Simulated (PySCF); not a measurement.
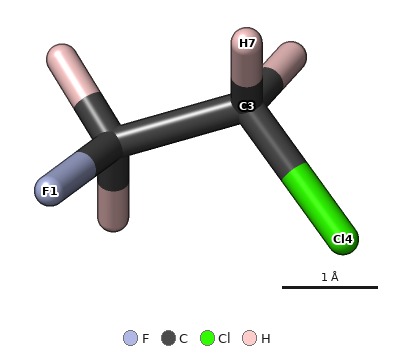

*The input geometry (stick view, seen at a tilt; atoms are numbered from 1 in the order of the input).*

Bond lengths as drawn: C–C 1.50 Å, C–Cl 1.78 Å, C–F 1.38 Å and C–H 1.09 to 1.10 Å.

## Single-point calculation, with input and output: C2H4ClF (charge +1)

The run: single-point calculation of C2H4ClF, charge +1, multiplicity 2. Method and program: RPA (PBE)/6-311+G**, UKS (PySCF 2.14.0).

The geometry is that of the parent species in another charge or spin state. The geometry comes from this level: PBE0-D4/def2-TZVP.

## Input file (job.py)
```python
from pyscf import gto, dft
from pyscf.gw.urpa import URPA

mol = gto.M(
    atom='''
F   -1.336980   0.498150   1.030500
C   -0.143560   0.671020   0.368890
C    0.300450  -0.609920  -0.275720
Cl  -0.759330  -1.087620  -1.620890
H   -0.273910   1.462220  -0.374180
H    0.609620   0.981160   1.102570
H    0.296790  -1.425630   0.446820
H    1.306920  -0.489380  -0.677980
''',
    charge=1,
    basis='6-311+g**',
    max_memory=1860,
    verbose=3,
    spin=1,
)

calc0 = dft.UKS(mol, xc='pbe')
calc0.grids.level = 5
calc0.conv_tol = 1e-10
calc0.kernel()
if not calc0.converged:
    calc0 = calc0.newton().run(calc0.mo_coeff, calc0.mo_occ)

rpa = URPA(calc0, frozen=8)
rpa.kernel()
e_exx = calc0.to_hf().energy_tot(calc0.make_rdm1())
energy = e_exx + rpa.e_corr
print('E(%s) = %.9f' % ('PBE', energy))
```

Launch command:
```bash
OMP_NUM_THREADS=1 python job.py
```

## Output
```
WARN: HOMO -0.319100575363425 >= LUMO -0.319100575363425

WARN: HOMO -0.38640570715022 >= LUMO -0.385845031618512

WARN: HOMO -0.523620462175143 >= LUMO -0.522988052575154

WARN: HOMO -0.522644451185626 >= LUMO -0.522128908318322

WARN: HOMO -0.523009311423482 >= LUMO -0.522174178789135

converged SCF energy = -637.933597751355  <S^2> = 0.75107448  2S+1 = 2.0010742
E(URPA) = -637.63586109559  E_corr = -1.05056209244415  E_hf = -636.585299003146
E(PBE) = -637.638620892
```

## Key numbers

```tsv
quantity	value
outcome	converged
total energy	−637.638621 hartree
SCF energy	−637.933598 hartree
correlation energy	−1.050562 hartree
basis functions	120
⟨S²⟩	0.751
hardware	1 thread of Arm Neoverse V2, 24 GiB of memory available, shared host
wall time	1.9 min
peak memory	0.69 GiB
```

## Remarks

Further notes kept with the run: dipole of an ion depends on the origin.
